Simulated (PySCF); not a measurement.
## NMR shielding calculation of C3H6F3GeO (charge −1)

The run: NMR shielding calculation of C3H6F3GeO, charge −1. Method and program: GIAO BP86/pcSseg-1 NMR shielding, non-relativistic, gas phase (PySCF 2.14.0).

The run did not end well. The geometry comes from this level: GFN2-xTB, coordinate held.

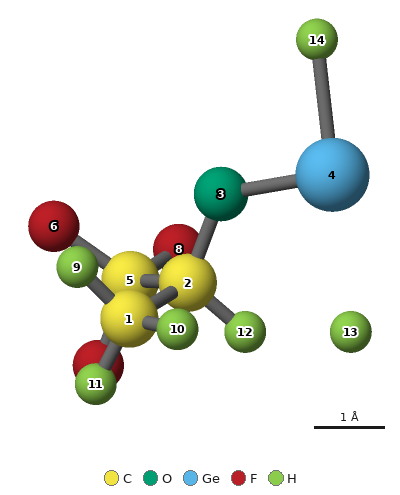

*The structure (ball-and-stick view, seen at a tilt; atoms are numbered from 1 in the order of the input). Sticks mark near contacts.*

Bond lengths as drawn: C–C 1.52 Å, C–F 1.34 to 1.36 Å, C–H 1.09 to 1.10 Å, C–O 1.38 Å, Ge–H 1.96 Å and Ge–O 1.83 Å.

### Input file
```
{"job": {"kind": "nmr", "xc": "BP86", "basis": "pcSseg-1", "every": 1, "pop": false}, "charge": -1, "multiplicity": 1}
C     -0.875804    -1.157551    -0.158804
C     -0.112468     0.162196    -0.163952
O      1.063281     0.080631     0.556411
Ge     2.627171    -0.440135    -0.233475
C     -0.957283     1.270863     0.447952
F     -1.343979     1.036240     1.714950
F     -2.111909     1.481096    -0.234733
F     -0.335005     2.459588     0.462599
H     -0.969656    -1.529727     0.859322
H     -0.282518    -1.850266    -0.751018
H     -1.859802    -1.039086    -0.607446
H      0.083058     0.439892    -1.208641
H      1.513613    -0.659435    -2.209647
H      3.589408    -0.253077     1.463705
```

The first line tells a small driver script what to run in PySCF; the rest is the geometry in Å.

Launch command:
```bash
OMP_NUM_THREADS=1 python <driver script> task.json out
```

### Log
```
coarse grid: 58872 points
cycle   1  E = -2569.3343039947  dE =  2.649e-01  |g| = 1.576e+00  |ddm| = 3.535e+00
cycle   2  E = -2567.1735028759  dE =  2.161e+00  |g| = 3.387e+00  |ddm| = 3.227e+00
cycle   3  E = -2569.1705660489  dE = -1.997e+00  |g| = 1.207e+00  |ddm| = 3.607e+00
cycle   4  E = -2569.6165187742  dE = -4.460e-01  |g| = 3.104e-01  |ddm| = 3.205e+00
cycle   5  E = -2569.3097540514  dE =  3.068e-01  |g| = 6.412e-01  |ddm| = 3.016e+00
cycle   6  E = -2569.6606771486  dE = -3.509e-01  |g| = 8.920e-02  |ddm| = 2.695e+00
cycle   7  E = -2569.6621784026  dE = -1.501e-03  |g| = 7.485e-02  |ddm| = 5.864e-01
cycle   8  E = -2569.6566122111  dE =  5.566e-03  |g| = 1.016e-01  |ddm| = 1.321e+00
cycle   9  E = -2569.6640763902  dE = -7.464e-03  |g| = 3.073e-02  |ddm| = 1.084e+00
cycle  10  E = -2569.6643417372  dE = -2.653e-04  |g| = 1.675e-02  |ddm| = 1.575e-01
cycle  11  E = -2569.6529562548  dE =  1.139e-02  |g| = 1.125e-01  |ddm| = 9.876e-01
...
cycle 183  E = -2569.6643899153  dE = -1.099e-06  |g| = 1.386e-03  |ddm| = 3.268e-03
cycle 184  E = -2569.6643910494  dE = -1.134e-06  |g| = 1.624e-03  |ddm| = 2.691e-03
cycle 185  E = -2569.6643926195  dE = -1.570e-06  |g| = 1.474e-03  |ddm| = 2.719e-03
cycle 186  E = -2569.6643949691  dE = -2.350e-06  |g| = 8.310e-04  |ddm| = 3.696e-03
cycle 187  E = -2569.6643961694  dE = -1.200e-06  |g| = 1.035e-03  |ddm| = 2.784e-03
cycle 188  E = -2569.6643963742  dE = -2.048e-07  |g| = 1.692e-03  |ddm| = 2.617e-03
cycle 189  E = -2569.6643982320  dE = -1.858e-06  |g| = 1.112e-03  |ddm| = 2.801e-03
cycle 190  E = -2569.6643985195  dE = -2.874e-07  |g| = 1.615e-03  |ddm| = 2.279e-03
```

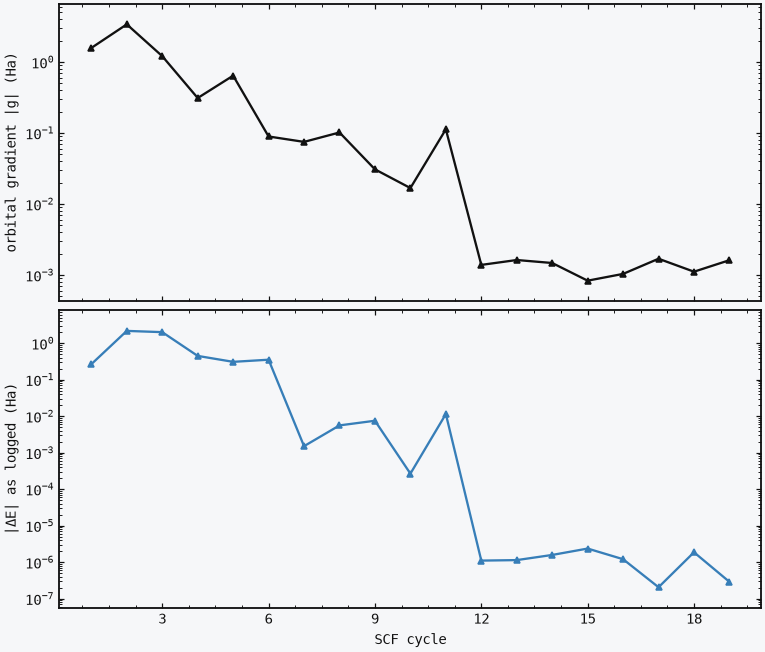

*Convergence of the self-consistent field: orbital gradient |g| and size of the energy change against the SCF cycle.*

All cycles printed in the log are drawn one after another.

```
not converged; second-order solver
second-order solver failed: KeyError
SCF not converged, last energy = -2569.6643985195
```

### What the run reported

- outcome: not converged
- total energy: −2569.664399 hartree
- HOMO: 1.23 eV
- LUMO: 9.37 eV
- hardware: 1 CPU thread, shared host
- wall time: 4.8 min
- peak memory: 1.1 GiB

### What went wrong

The run did not converge. At least one of its steps failed, so the values that rest on that step are not results. Spin–orbit coupling is left out, which matters for the heavy atoms.

Hardware used: one thread of Intel Xeon Platinum 8581C. The machine was shared with other jobs.
